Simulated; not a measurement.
# Li (P6/mmm, 3 atoms in the cell): a soft mode frozen in

Which phase does Li (P6/mmm, 3 atoms in the cell) fall into along its unstable mode, and how much energy does it gain?

Program: an electronic-structure code. Level of theory: DFT PBEsol+D4, scalar-relativistic, plane waves, PAW. Results are calculated unless marked as measured.

This is not the structure that Li takes at ambient pressure and room temperature (bcc); it is a model or a phase of other conditions.

**1. The starting structure**

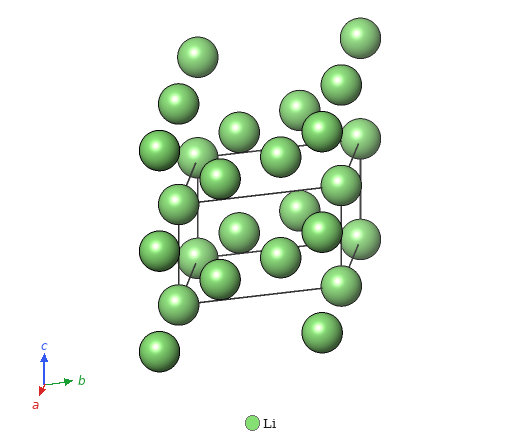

Start, viewed from a free direction; lithium green. 2×1×2 cells are drawn. Some periodic images of atoms are drawn too.

**2. The dispersion**

The cell comes from relaxations at this level that are not shown. Stability and thermal properties need the whole zone. Linear response on a 2×2×4 q mesh gives force constants as far as a supercell of that size would.

Input file input.yaml:

```yaml
crystal:
  lattice:
    - [4.9149310094, 0.0, 0.0]
    - [-2.4574655047, 4.256455112, 0.0]
    - [0.0, 0.0, 2.8822033485]
  atoms:
    - { symbol: Li, position: [0.0, 0.0, 0.0] }
    - { symbol: Li, position: [0.6666666667, 0.3333333333, 0.5] }
    - { symbol: Li, position: [0.3333333333, 0.6666666667, 0.5] }
kpoints:
  mp_grid: { grid: [10, 10, 16] }
hamiltonian:
  xc: pbesol
  dispersion: d4
scf:
  occupations: { method: methfessel_paxton, width: 0.15 }
output:
  eigenvalues: true
phonons:
  method: dfpt
  qmesh: [2, 2, 4]
  temperatures: { t_max: 1000, t_step: 50 }
  qpath:
    path:
      - [[0.0, 0.0, 0.0], [0.5, 0.0, 0.0], [0.33333333, 0.33333333, 0.0], [0.0, 0.0, 0.0], [0.0, 0.0, 0.5], [0.5, 0.0, 0.5], [0.33333333, 0.33333333, 0.5], [0.0, 0.0, 0.5]]
      - [[0.5, 0.0, 0.5], [0.5, 0.0, 0.0]]
      - [[0.33333333, 0.33333333, 0.5], [0.33333333, 0.33333333, 0.0]]
    npoints: 10
```

Launch:

```console
dft run input.yaml --threads 4 --pin off --max-ram 7168MiB --backend cpu --events-out ev --progress --plain --runs-dir out
```

Numbers of over 12 decimals in the logs are rounded to 6 here.

Log:

```text
Engine: dft, aarch64-unknown-linux-gnu
Pseudopotentials: kind: paw
Pseudopotential: Li, paw, valence charge 3, recommended cutoff 420 eV (normal), Li.paw
Functional definition: PBEsol
  exchange = pbesol_x
  correlation = pbesol_c
Crystal: 3 atoms, lattice volume = 60.296 Å³
Basis set: ecut = 420 eV, 1155 PW (Γ), exchange–correlation on 72×72×40 points (8 copies of the dense FFT grid, shifted against one another)
Bands: 9, of which v1, the nominal top of the filled ones, is band 5 counted from 1 (4 counted from 0)
Symmetry: 24 space group operations
k-points: 126 of 1600
Non-local potential: Li, projectors of the file, l = 0: 3, l = 1: 2, l = 2: 1
PAW form: soft (Blöchl's): semilocal exchange-correlation on the pseudo side does not see the compensation charge
PAW one-centre angular grid: Li, 110 points (default); XC on 64 Gauss nodes
Initial density: superposition of atomic densities (neutral atoms: chi_scale 0, normalization atom), corrected by the library's trained network
Initial wavefunctions: pseudopotential atomic-orbital guess
Functional: x = pbesol(κ = 0.804, μ = 0.123457), c = pbesol(β = 0.046)
SCF iter   1: F=—  HF=-608.994209 eV  |F-HF|=—  |Δ(HF+E_count)|=         —  Δρ=1.77e-3  dr2=1.84e-3  ethr=1.77e-3  ⟨swp⟩=4.0  Hψ=6589  notcnv=0
preconditioner: auto → none  [metal: Δε(μ)=0.034 eV  Ē_g=5.231 eV  σ=0.150 eV  W_gap=0.19  n_scr=6 (ndim 8)  ℏωp=8.3 eV  f_vac=0.000  D(μ)=1.56/eV (n_scr^D=6)  sad-step TF]
SCF iter   2: F=—  HF=-608.992379 eV  |F-HF|=—  |Δ(HF+E_count)|=   1.83e-3  S|Δr|=    0.00e0  Δρ=9.38e-4  dr2=7.82e-4  ethr=2.05e-5  ⟨swp⟩=2.0  Hψ=2529  notcnv=0
SCF iter   3: F=—  HF=-608.991925 eV  |F-HF|=—  |Δ(HF+E_count)|=   4.53e-4  S|Δr|=    0.00e0  Δρ=8.17e-5  dr2=7.95e-6  ethr=8.68e-6  ⟨swp⟩=2.2  Hψ=1655  notcnv=0
SCF iter   4: F=—  HF=-608.991923 eV  |F-HF|=—  |Δ(HF+E_count)|=   2.32e-6  S|Δr|=    0.00e0  Δρ=2.60e-5  dr2=6.46e-7  ethr=8.83e-8  ⟨swp⟩=1.9  Hψ=1298  notcnv=0
SCF iter   5: F=—  HF=-608.991923 eV  |F-HF|=—  |Δ(HF+E_count)|=   5.05e-7  S|Δr|=    0.00e0  Δρ=3.83e-6  dr2=1.29e-8  ethr=7.18e-9  ⟨swp⟩=1.0  Hψ=1095  notcnv=0
SCF iter   6: F=—  HF=-608.991923 eV  |F-HF|=—  |Δ(HF+E_count)|=   2.19e-9  S|Δr|=    0.00e0  Δρ=3.00e-7  dr2=7.13e-11  ethr=1.44e-10  ⟨swp⟩=1.1  Hψ=1106  notcnv=0
SCF iter   7: F=-608.991923 eV  HF=-608.991923 eV  |F-HF|=2.27e-13  |Δ(HF+E_count)|=  3.75e-11  S|Δr|=    0.00e0  Δρ=1.53e-8  dr2=1.50e-13  ethr=1.00e-12  ⟨swp⟩=4.8  Hψ=3841  notcnv=0
SCF 1 converged in 7 iterations: F = -608.991923 eV  dr2 = 1.50e-13
  greatest PAW one-centre occupation: 1.000 electrons in one spin orbital (limit 2), on the Li atom at site 0 (counted from 0), in its partial waves of l = 0
phonons: the bands overlap, so this run is a metal and interpolates without the dipole-dipole term. If the crystal is really an insulator or semiconductor, its LO-TO splitting is missing
NSCF: frozen V_eff on 126 k-points
NSCF: frozen V_eff on 279 k-points
DFPT response loops at q = (0, 0, 0) (fractional): preconditioner auto → Kerker (q_TF=auto, 1.987 Å⁻¹) (partly filled bands, converged f_vac=0.000); β = 1.00, the filter's whole step (`scf.mixing.beta` (0.50) is not read by the response loops under this deck's `scf.mixing.preconditioner`; to damp them name `kerker` or `kerker_dos`, under which they read `scf.mixing.beta`, and type it under 1.00, their step now; both keys bind the ground state too); Broyden in place of MSR1
NSCF: frozen V_eff on 992 k-points
DFPT response loops at q = (0, 0, 0.25) (fractional): mixed as the last ones told, above
NSCF: frozen V_eff on 558 k-points
DFPT response loops at q = (0, 0, -0.5) (fractional): mixed as the last ones told, above
NSCF: frozen V_eff on 558 k-points
DFPT response loops at q = (0, -0.5, 0) (fractional): mixed as the last ones told, above
NSCF: frozen V_eff on 992 k-points
DFPT response loops at q = (0, -0.5, 0.25) (fractional): mixed as the last ones told, above
NSCF: frozen V_eff on 558 k-points
DFPT response loops at q = (0, -0.5, -0.5) (fractional): mixed as the last ones told, above
SCF converged after 7 iterations
Stability not checked: this state was not tested for a lower state beside it, because cold or Methfessel-Paxton smearing, or corrected tetrahedra, fill the levels in a way that the test cannot read (fill_not_monotonic; see scf.lower_state_search)
Free energy (F): -608.991923 eV
Harris-Foulkes:  -608.991923 eV  (|F-HF|=2.27e-13)
Internal energy: -608.991368 eV  (E = F + TS)
E sigma→0 (E₀):  -608.991785 eV
Entropy (-TS):   -0.000555 eV (-0.185 meV/atom)
Fermi energy:    1.066893 eV
--- Per-component energies (eV) ---
  E_band       = -270.303878
  E_kinetic    = 63.590780
  E_local      = -395.580873  (includes V_loc(G=0)·N_el)
  E_nonlocal   = -99.578163
  E_hartree    = 117.280170
  E_xc         = -29.712213
  E_vxc        = -38.470295  (∫ρ·V_xc dr)
  E_paw        = -58.771179  (= ΣΔE_a)
  E_vpaw       = -34.825726  (= ΣTr[D̂ρ^β])
  E_aug_tail   = 0.000058  (compensation charges beyond the density's cutoff)
  E_ewald      = -206.186177
  E_disp       = -0.033772  (pairwise vdW)
  E_smearing   = -0.000555  (= −TS)
  E_closure    = -0.000000  (closes the sum)
  Σ components = -608.991923   (vs F -608.991923, Δ=0.00e0)
--- Band table (eV; the first three rows and the last of 126) ---
  k-point 0: bands = ["-44.9349", "-44.9124", "-44.8098", "-2.5242", "3.1635", "3.1635", "3.2223", "3.2223", "6.9447"]
  k-point 1: bands = ["-44.9344", "-44.9120", "-44.8093", "-2.4718", "3.2312", "3.2312", "3.2918", "3.2918", "6.8223"]
  k-point 2: bands = ["-44.9330", "-44.9108", "-44.8081", "-2.3146", "3.4339", "3.4339", "3.5005", "3.5005", "6.4198"]
  k-point 125: bands = ["-44.9127", "-44.9101", "-44.7982", "1.8605", "2.0437", "2.6158", "4.2660", "4.4420", "5.2393"]
--- Phonons (Γ-DFPT): 4 representative perturbations + reference (Σ response iterations 12) ---
  ASR residual: 3.279e-6 → 0.000e0 eV/Å²; symmetrization residual: 7.019e-8 eV/Å²
  pairwise dispersion correction: d4 (s6 = 1.0, s8 = 1.71885698, s9 = 1.0, a1 = 0.47901421, a2_bohr = 5.96771589), with the weights of each atom's references fixed at the reference crystal's, and the forces and stress that the weights' published response gives there kept as a pressure on the atom's counted neighbours (hamiltonian.dispersion)
  ASR residual per site (eV/Å²): 3.28e-6 2.03e-6 2.03e-6
  Γ frequencies (cm⁻¹): -100.62 0.00 0.00 0.00 170.11 272.47 272.47 308.85 308.85
--- Phonons (arbitrary-q DFPT): 6 irreducible q on the 2×2×4 mesh ---
  q = [0.0000, 0.0000, 0.0000] (star 1, of the zone-centre solve; hermiticity 9.16e-8, symmetrization 4.97e-13): -100.62 -0.00 -0.00 0.00 170.11 272.47 272.47 308.85 308.85
  q = [0.0000, 0.0000, 0.2500] (star 2, 4 solved perturbations in 1440 linear systems a pass and spin channel, the states on 496 of 1600 k-point pairs; hermiticity 1.20e-7, symmetrization 6.61e-13): 60.06 60.06 204.17 219.09 256.81 256.81 289.17 309.43 309.43
  q = [0.0000, 0.0000, -0.5000] (star 1, 4 solved perturbations in 810 linear systems a pass and spin channel, the states on 279 of 1600 k-point pairs; hermiticity 1.10e-8, symmetrization 2.97e-8): 146.00 146.00 232.65 232.65 303.62 332.56 332.56 339.88 345.20
  q = [0.0000, -0.5000, 0.0000] (star 3, 6 solved perturbations on 279 of 1600 k-point pairs; hermiticity 6.77e-7, symmetrization 3.21e-14): -64.66 57.90 141.93 159.83 164.03 190.85 231.11 263.41 329.80
  q = [0.0000, -0.5000, 0.2500] (star 6, 6 solved perturbations on 496 of 1600 k-point pairs; hermiticity 5.40e-7, symmetrization 1.73e-14): 137.46 139.93 199.03 212.86 214.67 242.64 250.04 293.69 323.47
  q = [0.0000, -0.5000, -0.5000] (star 3, 6 solved perturbations on 279 of 1600 k-point pairs; hermiticity 3.32e-7, symmetrization 3.92e-9): 74.59 151.36 176.52 207.19 236.42 313.62 314.23 324.23 345.98
  sum rule: each row above includes the acoustic sum rule's correction from the zone centre's row sums; it moved no ω² by more than (0.36 cm⁻¹)²
  mesh force constants: q→R imaginary residual 7.15e-18; ASR residual 3.279e-6 → 0.000e0 eV/Å²; symmetrization residual 8.882e-16 eV/Å²
  interpolated dispersion: 93 rows × 9 modes
  density of states and harmonic sums: on the 16×16×24 q-mesh, interpolated from the force constants of a 2×2×4 supercell (no non-analytic term)
  largest difference from the sums on the solved wave vectors: F 5.77e-2 eV, S 8.31e-5 and C_V 2.57e-5 eV/K
  zero-point energy: 0.120389 eV/cell   skipped modes (ω ≤ 0): 74, of them read as no rigid motion or as one in doubt: 71 (1.423e-1 modes/cell left out, lowest -100.62 cm⁻¹)   left out of the sums: 1.59e-2 of the cell's modes: C_V's classical limit lies that fraction below 3 k_B per atom; for a crystal, a wire or a layer, F and S can be off by more, and a phonons.interpolated_qmesh denser along its periods is the remedy for the sampling
```

Run time: 3 min. Hardware: 4 threads of Arm Neoverse N1, shared host; peak memory 0.88 GiB.

Numbers from this step:

* volume per atom: 20.10 Å³
* gap on the k-mesh: 0 eV
* sum-rule residual before enforcement: 3.28e-6 eV/Å²
* lowest frequency on the path: -100.6 cm⁻¹
* point group: 6/mmm
* highest frequency on the path or at a solved wavevector: 358.1 cm⁻¹
* highest optical mode at the zone centre (no LO-TO term): 308.9 cm⁻¹
* lowest optical zone-centre mode: -100.6 cm⁻¹
* lowest mode on the q mesh (acoustic modes at Γ apart): -100.6 cm⁻¹

Frequencies (cm⁻¹) solved at each irreducible wavevector; negative means imaginary. Frequencies by wavevector, by row:

```
q in reciprocal lattice units  star  mode 1  mode 2  mode 3  mode 4  mode 5  mode 6  mode 7  mode 8  mode 9
                        0 0 0     1  -100.6       0       0       0   170.1   272.5   272.5   308.9   308.9
                     0 0 0.25     2    60.1    60.1   204.2   219.1   256.8   256.8   289.2   309.4   309.4
                     0 0 -0.5     1     146     146   232.7   232.7   303.6   332.6   332.6   339.9   345.2
                     0 -0.5 0     3   -64.7    57.9   141.9   159.8     164   190.8   231.1   263.4   329.8
                  0 -0.5 0.25     6   137.5   139.9     199   212.9   214.7   242.6     250   293.7   323.5
                  0 -0.5 -0.5     3    74.6   151.4   176.5   207.2   236.4   313.6   314.2   324.2     346
```

Interpolated from a 2×2×4 q mesh. Phonon branches along the path, in cm⁻¹:

```
    point  branch 1  branch 2  branch 3  branch 4  branch 5  branch 6  branch 7  branch 8  branch 9
        Γ      -101         0         0         0       170       272       272       309       309
        M       -65        58       142       160       164       191       231       263       330
        K         8         8       136       139       169       169       273       273       307
        Γ      -101         0         0         0       170       272       272       309       309
        A       146       146       233       233       304       333       333       340       345
        L        75       151       176       207       236       314       314       324       346
        H        -2       173       173       223       223       286       313       313       358
        A       146       146       233       233       304       333       333       340       345
jump to L        75       151       176       207       236       314       314       324       346
        M       -65        58       142       160       164       191       231       263       330
jump to H        -2       173       173       223       223       286       313       313       358
        K         8         8       136       139       169       169       273       273       307
```

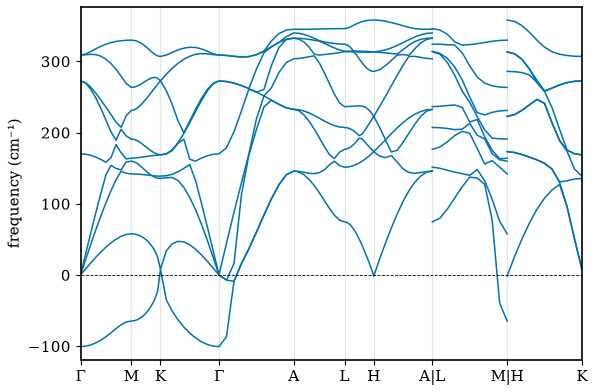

Phonon branches along the path.

Symmetry leaves 6 wavevectors to solve. The lowest mode among them, the acoustic zeros apart, lies at Γ and is imaginary, 100.6i cm⁻¹, so the energy falls along it.

**3. The mode frozen in, largest atomic shift 0 Å**

The mode followed lies at Γ with frequency 100.6i cm⁻¹, the softest among the wavevectors solved. At small amplitude the distorted cell has space group no. 164 by a symmetry search on the positions. The undistorted cell that holds it gives the zero of energy on the same k mesh.

input.yaml, the sections that differ from step 2:

```yaml
output:
  forces: true
  stress: true
  eigenvalues: true
# crystal, kpoints, hamiltonian, scf: as in step 2
# phonons: removed
```

Log:

```text
[...]
Crystal: 3 atoms, lattice volume = 60.296 Å³
Basis set: ecut = 420 eV, 1155 PW (Γ), exchange–correlation on 72×72×40 points (8 copies of the dense FFT grid, shifted against one another)
Bands: 9, of which v1, the nominal top of the filled ones, is band 5 counted from 1 (4 counted from 0)
Symmetry: 24 space group operations
[...]
k-points: 126 of 1600
[...]
Internal energy: -608.991368 eV  (E = F + TS)
E sigma→0 (E₀):  -608.991785 eV
Entropy (-TS):   -0.000555 eV (-0.185 meV/atom)
Fermi energy:    1.066903 eV
[...]
--- Stress (GPa, compression-positive) ---
       -0.000149       0.000000       0.000000
        0.000000      -0.000149       0.000000
        0.000000       0.000000       0.000177
  P = ⅓ Tr σ = -0.0000 GPa (-0.000 kbar)
--- Band table (eV; the first three rows and the last of 126) ---
[...]
[key lines of the parts left out:]
SCF converged after 5 iterations
Free energy (F): -608.991923 eV
```

Elapsed: 1.8 s, on 4 threads; peak memory 0.33 GiB; 5.5 s of CPU time.

This step gave:

- pressure: -4.08e-5 GPa
- energy from the undistorted cell: 0 meV/atom

The run ends at a pressure of 0.00 GPa.

**4. The mode frozen in, largest atomic shift 0.45 Å**

The atoms are moved along the unstable eigenvector, the largest shift by 0.45 Å, with the cell fixed.

input.yaml, the sections that differ from step 3:

```yaml
crystal:
  lattice:
    - [4.9149310094, 0.0, 0.0]
    - [-2.4574655047, 4.256455112, 0.0]
    - [0.0, 0.0, 2.8822033485]
  atoms:
    - { symbol: Li, position: [0.0, 0.0, 0.0] }
    - { symbol: Li, position: [0.6666666667, 0.3333333333, 0.3438694479] }
    - { symbol: Li, position: [0.3333333333, 0.6666666667, 0.6561305521] }
# kpoints, hamiltonian, scf, output: as in step 3
```

Log:

```text
[...]
Crystal: 3 atoms, lattice volume = 60.296 Å³
Basis set: ecut = 420 eV, 1155 PW (Γ), exchange–correlation on 72×72×40 points (8 copies of the dense FFT grid, shifted against one another)
Bands: 9, of which v1, the nominal top of the filled ones, is band 5 counted from 1 (4 counted from 0)
Symmetry: 12 space group operations
[...]
k-points: 182 of 1600
[...]
atom   2  Li    -0.00000000    -0.00000000    -0.01061407
  atom   3  Li     0.00000000     0.00000000     0.01061407
  max |Σ_I F_I| component: 7.23e-20 eV/Å
--- Stress (GPa, compression-positive) ---
       -0.341973       0.000000      -0.000000
        0.000000      -0.341973      -0.000000
        0.000000      -0.000000       0.693748
  P = ⅓ Tr σ = 0.0033 GPa (0.033 kbar)
--- Band table (eV; the first three rows and the last of 182) ---
[...]
[key lines of the parts left out:]
SCF converged after 4 iterations
Free energy (F): -609.017918 eV
Fermi energy:    1.062131 eV
```

Run time: 2.5 s. Hardware: 4 threads; peak memory 0.36 GiB.

This step gave:

- pressure: 0.003267 GPa
- energy from the undistorted cell: -8.565 meV/atom

The energy, extrapolated to zero smearing, is -8.56 meV/atom against the undistorted cell.

The run ends at a pressure of 0.00 GPa, with forces up to 0.011 eV/Å.

**5. Energy along the mode, all amplitudes (two of the runs are shown above)**

An imaginary frequency means negative curvature, so the energy should fall and then rise again as anharmonic terms take over.

Numbers from this step:

- depth at the lowest point sampled: 8.565 meV/atom
- largest atomic shift at that point: 0.45 Å

Energy from the parent against largest atomic shift:

```
largest atomic shift (Å)  energy from the parent (meV/atom)
                   0.000                                  0
                   0.040                             -0.135
                   0.080                             -0.531
                   0.140                              -1.56
                   0.220                              -3.51
                   0.320                              -6.21
                   0.450                              -8.56
                   0.600                              -6.70
```

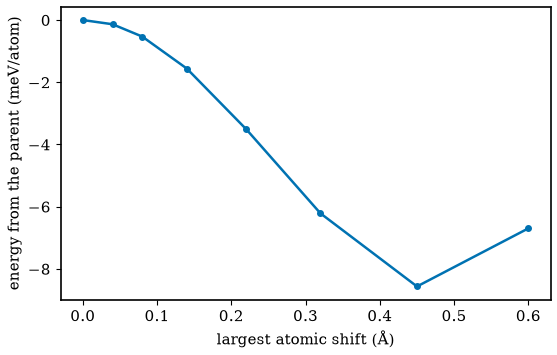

Energy from the parent against largest atomic shift.

Displacement at unit largest shift by atom:

```
atom  x (Å)  y (Å)  z (Å)  size
 Li1   0.00   0.00   0.00  0.00
 Li2   0.00   0.00  -1.00  1.00
 Li3   0.00   0.00   1.00  1.00
```

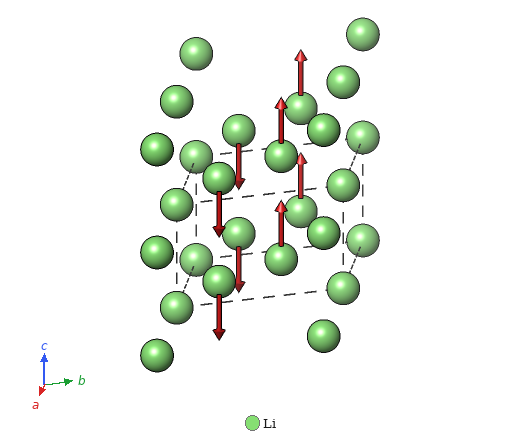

Displacement at unit largest shift as arrows, the longest 1 Å. 2×1×2 cells are drawn. Some periodic images of atoms are drawn too.

The lowest of the steps tried is at 0.45 Å, 8.56 meV/atom below the parent; the bottom of the well need not coincide with a step.

(Part 1 of 2 ends here.)

[Logs are printed without paths, hosts, clocks, repeated set-up lines and the standing remarks that a program may print on its own settings, such as how far it seeks lower states.]

[Hosts, paths, dates, database ids (printed as entryN), source tags and the programs' standing remarks are cut or masked in the printed files.]
